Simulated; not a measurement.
## The puckered PAs monolayer between two gates

How does the puckered PAs monolayer take up charge from its gate?

Main program and level: unnamed code; plane-wave DFT, PBE-D3(BJ), built-in PAW, in the first sound run; inputs show where later runs differ.

### Step 1. Starting point

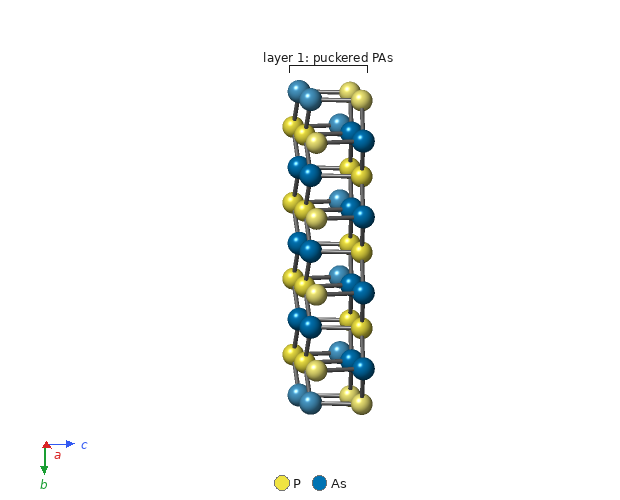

The cell as given, from the side, with the c axis across the page (phosphorus yellow, arsenic blue). 2×3×1 cells are drawn. Some periodic images of atoms are drawn too.

The cell holds 4 atoms: 2 P and 2 As. Cell: a = 4.690 Å, b = 3.500 Å, c = 35.760 Å, α = 90.0°, β = 90.0°, γ = 90.0°. Vacuum lies along c.

### Step 2. Relaxation

The starting cell is a guess, so the in-plane lattice and the atoms are relaxed first, with the slab cut off from its images along the normal.

File input.yaml:

```yaml
crystal:
  lattice:
    - [4.69, 0.0, 0.0]
    - [0.0, 3.5, 0.0]
    - [0.0, 0.0, 35.7600000002]
  atoms:
    - { symbol: P, position: [0.09, 0.0, 0.4670022371] }
    - { symbol: As, position: [0.41, 0.5, 0.4697986577] }
    - { symbol: As, position: [0.91, 0.0, 0.5302013423] }
    - { symbol: P, position: [0.59, 0.5, 0.5329977629] }
  periodic: [true, true, false]
kpoints:
  mp_grid: { grid: [8, 10, 1] }
hamiltonian:
  xc: pbe
  dispersion: d3bj
scf:
  occupations: { method: fermi_dirac, width: 0.05 }
  convergence: { dr2_threshold: 1.0e-09 }
relax:
  f_tol: 0.004
  max_steps: 90
  cell: {}
output:
  write_potential: true
  write_density: true
  volumetric_format: npy
```

Command:

```bash
$ dft run input.yaml --threads 4 --pin off --max-ram 8192MiB --backend cpu --events-out ev --progress --plain --runs-dir out
```

Numbers of over 12 decimals in the logs are rounded to 6 here.

Output:

```text
Warning: relax.cell: scf.convergence.dr2_threshold = 1e-9 eV is looser than the 2.61832196871e-10 eV advised for a relaxation that steers and ends on the stress (1e-10 eV for each atom of the cell: 4, times the square of relax.cell.stress_2d_tol = 0.05 N/m over 12.4 Å (the atoms' height at the walk's start and 5 Å past either face), 4.045e-2 GPa, over a crystal's default 0.05). What an SCF threshold leaves in a stress goes as its square root, and in the free energy as the threshold itself, and one threshold admits the most on a small cell: [figures from the program's tests cut] Set scf.convergence.dr2_threshold to 2.61832196871e-10 eV or tighter. [rest of the remark cut]
Engine: dft, aarch64-unknown-linux-gnu
Pseudopotentials: kind: paw
Pseudopotential: P, paw, valence charge 5, recommended cutoff 420 eV (normal), P.paw
Pseudopotential: As, paw, valence charge 15, recommended cutoff 420 eV (normal), As.paw
Functional definition: PBE
  parameter kappa = 0.804
  parameter beta = 0.066725
  exchange = pbe_x(kappa = kappa, mu = beta*pi^2/3)
  correlation = pbe_c(beta = beta)
Crystal: 4 atoms, lattice volume = 587.000 Å³
Basis set: ecut = 420 eV, 11447 PW (Γ), exchange–correlation on 64×48×480 points (8 copies of the dense FFT grid, shifted against one another)
Bands: 24, of which v1, the nominal top of the filled ones, is band 20 counted from 1 (19 counted from 0)
Symmetry: 4 space group operations
Space group: Pmn21 (ITA 31), of the structure as read, at distance tolerance 8.4e-5 Å
k-points: 30 of 80 (time reversal used)
Non-local potential: P, projectors of the file, l = 0: 2, l = 1: 2, l = 2: 2
Non-local potential: As, projectors of the file, l = 0: 2, l = 1: 2, l = 2: 3, l = 3: 1
PAW form: soft (Blöchl's): semilocal exchange-correlation on the pseudo side does not see the compensation charge
PAW one-centre angular grid: P, 110 points (default); XC on 64 Gauss nodes
PAW one-centre angular grid: As, 590 points (default); XC on 64 Gauss nodes
Initial density: superposition of atomic densities (neutral atoms: chi_scale 0, normalization atom), corrected by the library's trained network
Initial wavefunctions: pseudopotential atomic-orbital guess
Functional: x = pbe(κ = 0.804, μ = 0.219515), c = pbe(β = 0.066725)
SCF iter   1: F=—  HF=-11224.177964 eV  |F-HF|=—  |Δ(HF+E_count)|=         —  Δρ=1.15e-3  dr2=1.70e-2  ethr=1.77e-3  ⟨swp⟩=11.1  Hψ=4571  notcnv=0
preconditioner: auto → Resta (q_TF=auto, 1.744 Å⁻¹)  ε∞=1.6  [insulator: Δε(μ)=0.731 eV  Ē_g=8.549 eV  σ=0.050 eV  W_gap=1.00  n_scr=44 (ndim 8)  ℏωp=6.9 eV  f_vac=0.814  D(μ)=0.00/eV (n_scr^D=0)  ε∞_Penn≈1.6  vacuum switching on, ρ_ref=5.3e-3 e/Å³]
SCF iter   2: F=—  HF=-11224.176179 eV  |F-HF|=—  |Δ(HF+E_count)|=   1.78e-3  Δρ=4.68e-4  dr2=1.60e-3  ethr=4.25e-5  ⟨swp⟩=3.6  Hψ=1868  notcnv=0
SCF iter   3: F=—  HF=-11224.176205 eV  |F-HF|=—  |Δ(HF+E_count)|=   2.60e-5  Δρ=2.22e-4  dr2=1.83e-4  ethr=4.00e-6  ⟨swp⟩=3.0  Hψ=1291  notcnv=0
SCF iter   4: F=—  HF=-11224.176389 eV  |F-HF|=—  |Δ(HF+E_count)|=   1.84e-4  Δρ=7.70e-5  dr2=3.03e-5  ethr=4.59e-7  ⟨swp⟩=3.4  Hψ=1592  notcnv=0
SCF iter   5: F=—  HF=-11224.176415 eV  |F-HF|=—  |Δ(HF+E_count)|=   2.60e-5  Δρ=2.23e-5  dr2=2.81e-6  ethr=7.58e-8  ⟨swp⟩=3.2  Hψ=1606  notcnv=0
SCF iter   6: F=—  HF=-11224.176446 eV  |F-HF|=—  |Δ(HF+E_count)|=   3.13e-5  Δρ=4.67e-6  dr2=1.43e-7  ethr=7.04e-9  ⟨swp⟩=2.6  Hψ=1116  notcnv=0
SCF iter   7: F=—  HF=-11224.176446 eV  |F-HF|=—  |Δ(HF+E_count)|=   7.93e-8  Δρ=1.48e-6  dr2=1.09e-8  ethr=3.58e-10  ⟨swp⟩=3.2  Hψ=1248  notcnv=0
SCF iter   8: F=-11224.176447 eV  HF=-11224.176447 eV  |F-HF|=2.75e-9  |Δ(HF+E_count)|=   2.59e-8  Δρ=3.51e-7  dr2=5.94e-10  ethr=2.50e-12  ⟨swp⟩=9.7  Hψ=6089  notcnv=0
SCF 1 converged in 8 iterations: F = -11224.176447 eV  dr2 = 5.94e-10
  greatest PAW one-centre occupation: 0.999 electrons in one spin orbital (limit 2), on the As atom at site 1 (counted from 0), in its partial waves of l = 2
relax step   1: F+E_penalty+E_count = -11224.17644651 eV  Δ(F+E_penalty+E_count) = +0.000e0 eV  max|allowed force component| = 1.037e0 eV/Å  Δτ_max = 0.0000 Å  P = +0.952 N/m  Ω = 587.000 Å³  fix = [c, alpha, beta]  reactions: c +0.000 N/m  (8 SCF iters, accepted)
Crystal: 4 atoms, lattice volume = 566.864 Å³
Basis set: ecut = 420 eV, 11127 PW (Γ), exchange–correlation on 64×48×480 points (8 copies of the dense FFT grid, shifted against one another)
Initial density: handed on by an earlier stage of this run
Initial wavefunctions: those handed on with the density
iter 1 solved again at ethr=5.95e-5 eV; its pass at ethr=3.10e-3 eV (dr2=2.38e-2 eV) is discarded
SCF iter   1: F=—  HF=-11224.293747 eV  |F-HF|=—  |Δ(HF+E_count)|=         —  Δρ=2.42e-3  dr2=2.45e-2  ethr=5.95e-5  ⟨swp⟩=2.6  Hψ=5567  notcnv=0
preconditioner: auto → Resta (q_TF=auto, 1.754 Å⁻¹)  ε∞=1.7  [insulator: Δε(μ)=0.714 eV  Ē_g=8.494 eV  σ=0.050 eV  W_gap=1.00  n_scr=44 (ndim 8)  ℏωp=7.0 eV  f_vac=0.810  D(μ)=0.00/eV (n_scr^D=0)  ε∞_Penn≈1.7  vacuum switching on, ρ_ref=5.2e-3 e/Å³]
SCF iter   2: F=—  HF=-11224.289421 eV  |F-HF|=—  |Δ(HF+E_count)|=   4.33e-3  Δρ=1.22e-3  dr2=4.48e-3  ethr=5.95e-5  ⟨swp⟩=2.1  Hψ=1047  notcnv=0
SCF iter   3: F=—  HF=-11224.289785 eV  |F-HF|=—  |Δ(HF+E_count)|=   3.64e-4  Δρ=3.54e-4  dr2=7.46e-4  ethr=1.12e-5  ⟨swp⟩=3.0  Hψ=1354  notcnv=0
SCF iter   4: F=—  HF=-11224.289688 eV  |F-HF|=—  |Δ(HF+E_count)|=   9.75e-5  Δρ=1.04e-4  dr2=5.67e-5  ethr=1.86e-6  ⟨swp⟩=2.9  Hψ=1082  notcnv=0
SCF iter   5: F=—  HF=-11224.289678 eV  |F-HF|=—  |Δ(HF+E_count)|=   9.67e-6  Δρ=2.77e-5  dr2=8.94e-6  ethr=1.42e-7  ⟨swp⟩=3.0  Hψ=1483  notcnv=0
SCF iter   6: F=—  HF=-11224.289675 eV  |F-HF|=—  |Δ(HF+E_count)|=   3.30e-6  Δρ=7.47e-6  dr2=4.59e-7  ethr=2.23e-8  ⟨swp⟩=2.8  Hψ=1437  notcnv=0
SCF iter   7: F=—  HF=-11224.289704 eV  |F-HF|=—  |Δ(HF+E_count)|=   2.90e-5  Δρ=2.69e-6  dr2=5.55e-8  ethr=1.15e-9  ⟨swp⟩=3.3  Hψ=1578  notcnv=0
SCF iter   8: F=—  HF=-11224.289704 eV  |F-HF|=—  |Δ(HF+E_count)|=   1.83e-9  Δρ=8.08e-7  dr2=3.52e-9  ethr=1.39e-10  ⟨swp⟩=2.5  Hψ=1368  notcnv=0
SCF iter   9: F=-11224.289704 eV  HF=-11224.289704 eV  |F-HF|=7.02e-10  |Δ(HF+E_count)|=   1.51e-9  Δρ=1.78e-7  dr2=1.60e-10  ethr=2.50e-12  ⟨swp⟩=11.9  Hψ=5625  notcnv=0
SCF 2 converged in 9 iterations: F = -11224.289704 eV  dr2 = 1.60e-10
  greatest PAW one-centre occupation: 0.999 electrons in one spin orbital (limit 2), on the As atom at site 2 (counted from 0), in its partial waves of l = 2
[...]
relax step   5: F+E_penalty+E_count = -11224.32830668 eV  Δ(F+E_penalty+E_count) = -6.097e-3 eV  max|allowed force component| = 4.397e-2 eV/Å  Δτ_max = 0.0306 Å  P = -0.308 N/m  Ω = 567.940 Å³  energy of the carried Pulay correction = +3.619e-4 eV  fix = [c, alpha, beta]  reactions: c -0.000 N/m  (8 SCF iters, accepted)
relax step   6: F+E_penalty+E_count = -11224.33206641 eV  Δ(F+E_penalty+E_count) = -3.760e-3 eV  max|allowed force component| = 7.164e-2 eV/Å  Δτ_max = 0.0181 Å  P = +0.019 N/m  Ω = 558.797 Å³  energy of the carried Pulay correction = +5.398e-4 eV  fix = [c, alpha, beta]  reactions: c -0.000 N/m  (8 SCF iters, accepted)
relax step   7: F+E_penalty+E_count = -11224.33392160 eV  Δ(F+E_penalty+E_count) = -1.855e-3 eV  max|allowed force component| = 9.174e-3 eV/Å  Δτ_max = 0.0253 Å  P = -0.009 N/m  Ω = 554.948 Å³  energy of the carried Pulay correction = +6.156e-4 eV  fix = [c, alpha, beta]  reactions: c -0.000 N/m  (8 SCF iters, accepted)
relax step   8: F+E_penalty+E_count = -11224.33418415 eV  Δ(F+E_penalty+E_count) = -2.626e-4 eV  max|allowed force component| = 8.643e-3 eV/Å  Δτ_max = 0.0152 Å  P = +0.011 N/m  Ω = 552.761 Å³  energy of the carried Pulay correction = +6.589e-4 eV  fix = [c, alpha, beta]  reactions: c +0.000 N/m  (7 SCF iters, accepted)
relax step   9: F+E_penalty+E_count = -11224.33424031 eV  Δ(F+E_penalty+E_count) = -5.616e-5 eV  max|allowed force component| = 8.108e-3 eV/Å  Δτ_max = 0.0035 Å  P = -0.018 N/m  Ω = 552.007 Å³  energy of the carried Pulay correction = +6.738e-4 eV  fix = [c, alpha, beta]  reactions: c -0.000 N/m  (6 SCF iters, accepted)
relax step  10: F+E_penalty+E_count = -11224.33424097 eV  Δ(F+E_penalty+E_count) = -6.603e-7 eV  max|allowed force component| = 4.136e-3 eV/Å  Δτ_max = 0.0021 Å  P = +0.006 N/m  Ω = 552.330 Å³  energy of the carried Pulay correction = +6.674e-4 eV  fix = [c, alpha, beta]  reactions: c +0.000 N/m  (6 SCF iters, accepted)
relax step  11: F+E_penalty+E_count = -11224.33424576 eV  Δ(F+E_penalty+E_count) = -4.789e-6 eV  max|allowed force component| = 1.409e-4 eV/Å  Δτ_max = 0.0008 Å  P = -0.001 N/m  Ω = 552.299 Å³  energy of the carried Pulay correction = +6.680e-4 eV  fix = [c, alpha, beta]  reactions: c -0.000 N/m  (5 SCF iters, accepted)
Basis set: ecut = 420 eV, 10775 PW (Γ), exchange–correlation on 60×48×480 points (8 copies of the dense FFT grid, shifted against one another)
Initial wavefunctions: pseudopotential atomic-orbital guess (no wavefunctions were taken with the density)
iter 1 solved again at ethr=1.41e-6 eV; its pass at ethr=3.10e-3 eV (dr2=5.65e-4 eV) is discarded
SCF iter   1: F=—  HF=-11224.333777 eV  |F-HF|=—  |Δ(HF+E_count)|=         —  Δρ=1.50e-5  dr2=3.00e-7  ethr=1.41e-6  ⟨swp⟩=4.9  Hψ=7002  notcnv=0
eigensolver tolerance schedule: the retry pair's looser diagonalisation over-reported the residual by 1882.08 of it (diagonalisation noise at 6.02 of the residual, at the tolerance the schedule requests for it); recorded, not acted on — ethr = c·dr2/N_el stays at c = 1.0e-1
preconditioner: auto → Resta (q_TF=auto, 1.761 Å⁻¹)  ε∞=1.7  [insulator: Δε(μ)=0.585 eV  Ē_g=8.516 eV  σ=0.050 eV  W_gap=0.99  n_scr=42 (ndim 8)  ℏωp=7.1 eV  f_vac=0.812  D(μ)=0.00/eV (n_scr^D=0)  ε∞_Penn≈1.7  vacuum switching on, ρ_ref=5.3e-3 e/Å³]
SCF iter   2: F=—  HF=-11224.333801 eV  |F-HF|=—  |Δ(HF+E_count)|=   2.36e-5  Δρ=7.44e-6  dr2=9.01e-8  ethr=7.50e-10  ⟨swp⟩=4.6  Hψ=2269  notcnv=0
SCF iter   3: F=—  HF=-11224.333805 eV  |F-HF|=—  |Δ(HF+E_count)|=   4.40e-6  Δρ=2.70e-6  dr2=6.49e-8  ethr=2.25e-10  ⟨swp⟩=2.7  Hψ=1386  notcnv=0
SCF iter   4: F=—  HF=-11224.333805 eV  |F-HF|=—  |Δ(HF+E_count)|=   1.94e-7  Δρ=1.17e-6  dr2=2.39e-9  ethr=1.62e-10  ⟨swp⟩=3.0  Hψ=1119  notcnv=0
SCF iter   5: F=—  HF=-11224.333805 eV  |F-HF|=—  |Δ(HF+E_count)|=   2.18e-7  Δρ=2.49e-7  dr2=5.95e-10  ethr=2.50e-12  ⟨swp⟩=15.3  Hψ=6312  notcnv=0
SCF iter   6: F=-11224.333805 eV  HF=-11224.333805 eV  |F-HF|=1.48e-9  |Δ(HF+E_count)|=   3.32e-9  Δρ=5.35e-8  dr2=1.58e-11  ethr=1.49e-12  ⟨swp⟩=9.0  Hψ=4521  notcnv=0
SCF 12 converged in 6 iterations: F = -11224.333805 eV  dr2 = 1.58e-11
relax step  12: F+E_penalty+E_count = -11224.33380542 eV  Δ(F+E_penalty+E_count) = +4.403e-4 eV  max|allowed force component| = 1.910e-4 eV/Å  Δτ_max = 0.0000 Å  P = -0.004 N/m  Ω = 552.299 Å³  fix = [c, alpha, beta]  reactions: c -0.000 N/m  stress off target by 5.73e-3 N/m on what of the cell is left free  SCF on the basis re-selected at this cell (its energy is not comparable with the rows above)  (6 SCF iters)
basis re-selected at this cell: Δ(F+E_penalty+E_count) = +4.403e-4 eV, ΔP = -0.003 N/m vs the last step (what re-selecting the basis moved, of the pressure what is left beyond the Pulay correction that the steps carried, after the strain that the cell walked since its last selection, with what the two solves' SCF thresholds leave and, on support functions, any second-order correction that the steps lacked; it is no measure of the basis error at this ecutwfc). The dense FFT grid was sized anew with the basis: this SCF ran on 30×24×240 points, the steps before it on 32×24×240, so part of this shift can come from that change (see relax.cell in the input reference). [rest of the remark cut]
SCF converged after 6 iterations
Free energy (F): -11224.333805 eV
Harris-Foulkes:  -11224.333805 eV  (|F-HF|=1.48e-9)
Internal energy: -11224.333720 eV  (E = F + TS)
E sigma→0 (E₀):  -11224.333763 eV
Entropy (-TS):   -0.000085 eV (-0.021 meV/atom)
Fermi energy:    -4.135370 eV
--- Per-component energies (eV) ---
  E_band       = -1018.829212
  E_kinetic    = 343.347296
  E_local      = -73977.291663  (includes V_loc(G=0)·N_el)
  E_nonlocal   = -1272.811272
  E_hartree    = 36857.900530
  E_xc         = -279.948304
  E_vxc        = -277.885742  (∫ρ·V_xc dr)
  E_paw        = -4808.409508  (= ΣΔE_a)
  E_vpaw       = 450.011099  (= ΣTr[D̂ρ^β])
  E_aug_tail   = 0.000023  (compensation charges beyond the density's cutoff)
  E_ewald      = 31913.901373
  E_disp       = -1.022195  (pairwise vdW)
  E_smearing   = -0.000085  (= −TS)
  E_closure    = 0.000000  (closes the sum)
  Σ components = -11224.333805   (vs F -11224.333805, Δ=0.00e0)
--- Forces (eV/Å), atoms counted from 1 ---
  atom   1  P     -0.00001662     0.00000000    -0.00019096
  atom   2  As     0.00001662     0.00000000    -0.00000554
  atom   3  As     0.00001662     0.00000000     0.00000554
  atom   4  P     -0.00001662     0.00000000     0.00019096
  max |Σ_I F_I| component: 1.55e-9 eV/Å
--- 2D stress c σ (N/m, compression-positive) ---
       -0.005732       0.000000       0.000000
        0.000000      -0.002843       0.000000
        0.000000       0.000000      -0.000000
  P = ½ c Tr σ = -0.0043 N/m
--- Band table (eV; the first three rows and the last of 30) ---
  k-point 0: bands = [... 16 lower, -7.8491, -6.4137, -6.0996, -4.7209, -3.8521, -2.8360, -1.9582, -1.1452]
  k-point 1: bands = [... 16 lower, -8.2248, -6.5046, -6.3155, -4.7877, -3.7673, -2.0721, -1.7804, -1.3310]
  k-point 2: bands = [... 16 lower, -8.4622, -6.9097, -6.1763, -5.0452, -3.4970, -2.8043, -1.2520, -0.7121]
  k-point 29: bands = [... 16 lower, -9.0410, -9.0410, -6.1624, -6.1624, -2.0532, -2.0532, 0.1249, 0.1249]
  the weakly bound empty levels are not read free of the cell's end (no_gap_told)
--- Relaxed structure (11 steps of the walk, 11 accepted, 1 SCFs on fresh bases) ---
  F+E_penalty+E_count = -11224.33380542 eV   max|allowed force component| = 1.910e-4 eV/Å   (the final SCF, on the basis selected at the relaxed cell)
  cell:  # Å, volume = 552.2989 Å³
    - [4.386975, 0, 0]
    - [0, 3.520558, 0]
    - [0, 0, 35.7600000002]
  atoms:
    - { symbol: P, position: [0.069186, 0, 0.470707] }
    - { symbol: As, position: [0.430814, 0.5, 0.465483] }
    - { symbol: As, position: [0.930814, 0, 0.534517] }
    - { symbol: P, position: [0.569186, 0.5, 0.529293] }
```

It took 88 s on 4 threads of Arm Neoverse V2, shared host; peak memory 0.94 GiB.

Step by step:

| step | energy less that of the first step (eV) | largest force component (eV/Å) | volume (Å³) |
| --- | --- | --- | --- |
| 1 | 0.0000 | 1.0367 | 587.00 |
| 2 | -0.1133 | 0.2358 | 566.86 |
| 3 | -0.1327 | 0.1227 | 570.87 |
| 4 | -0.1458 | 0.0876 | 571.51 |
| 5 | -0.1519 | 0.0440 | 567.94 |
| 6 | -0.1556 | 0.0716 | 558.80 |
| 7 | -0.1575 | 0.0092 | 554.95 |
| 8 | -0.1577 | 0.0086 | 552.76 |
| 9 | -0.1578 | 0.0081 | 552.01 |
| 10 | -0.1578 | 0.0041 | 552.33 |
| 11 | -0.1578 | 0.0001 | 552.30 |
| 12* | -0.1574 | 0.0002 | 552.30 |

Relaxation steps marked * repeat the geometry before them on a plane-wave basis chosen anew for their cell, so energy and pressure can jump there.

Forces are held to the 4 operations that the run works with; a distortion that breaks them can't arise in this run.

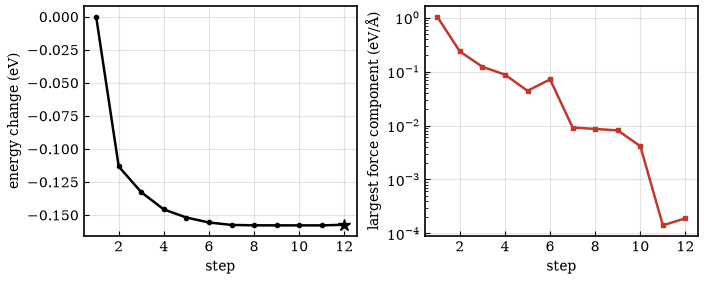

Energy and largest force along the relaxation. Stars mark steps on a basis chosen anew.

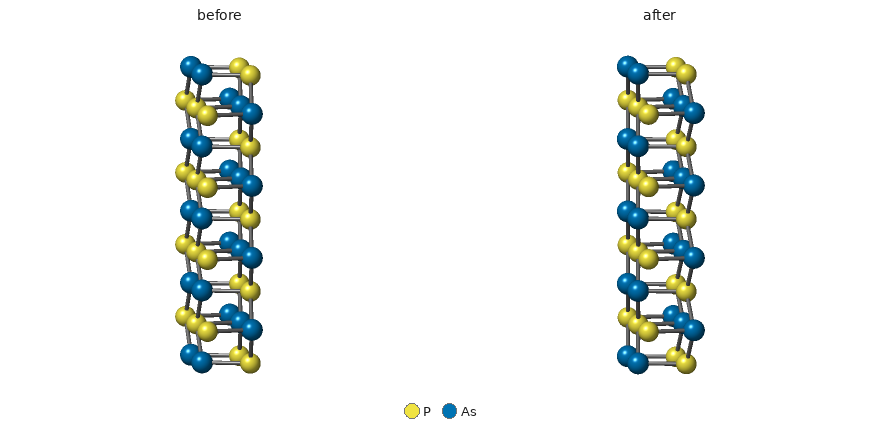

The structure before and after the relaxation, drawn at the same scale.

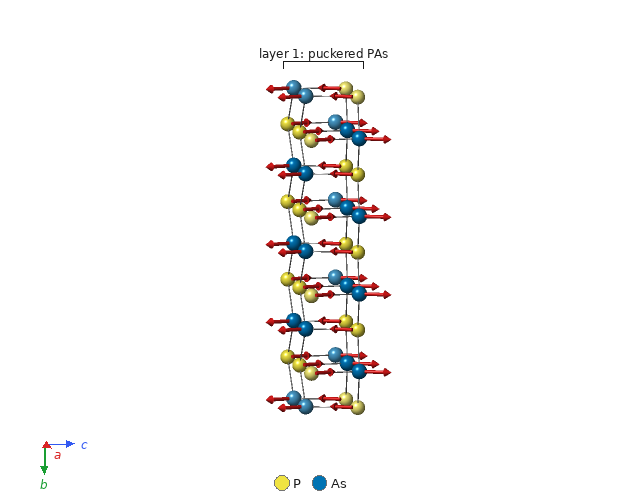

Displacements in the relaxation, exaggerated, measured against the changing cell; the longest in the cell stands for 0.18 Å. 2×3×1 cells are drawn. Some periodic images of atoms are drawn too.

| cell as run | before | after | change |
| --- | --- | --- | --- |
| a (Å) | 4.690 | 4.387 | -6.5 % |
| b (Å) | 3.500 | 3.521 | +0.6 % |

The atoms that moved most (Å, along periodic axes as changes of fractional coordinates times the final cell, across vacuum about the mean position):

| atom | dx | dy | dz | length |
| --- | --- | --- | --- | --- |
| As3 | 0.091 | 0.000 | 0.154 | 0.179 |
| As2 | 0.091 | 0.000 | -0.154 | 0.179 |
| P4 | -0.091 | 0.000 | -0.132 | 0.161 |
| P1 | -0.091 | 0.000 | 0.132 | 0.161 |

The relaxed structure:

```cif
data_structure
_symmetry_space_group_name_H-M 'P 1'
_symmetry_Int_Tables_number 1
_cell_length_a 4.3870
_cell_length_b 3.5206
_cell_length_c 35.7600
_cell_angle_alpha 90.000
_cell_angle_beta 90.000
_cell_angle_gamma 90.000
_cell_volume 552.30
loop_
_atom_site_label
_atom_site_type_symbol
_atom_site_fract_x
_atom_site_fract_y
_atom_site_fract_z
_atom_site_occupancy
P1 P 0.06919 0.00000 0.47071 1
As2 As 0.43081 0.50000 0.46548 1
As3 As 0.93081 0.00000 0.53452 1
P4 P 0.56919 0.50000 0.52929 1
```

The lattice constant a goes from 4.690 to 4.387 Å.

(Part 1 of 4 ends here.)

[Logs are printed without paths, hosts, clocks, repeated set-up lines and the standing remarks that a program may print on its own settings, such as how far it seeks lower states.]

[Hosts, paths, dates, database ids (printed as entryN), source tags and the programs' standing remarks are cut or masked in the printed files.]

[Maps of the electrostatic potential energy from the program leave out the sawtooth potential of an applied field or a dipole correction, so their vacuum need not be flat; planar profiles and work functions include it.]
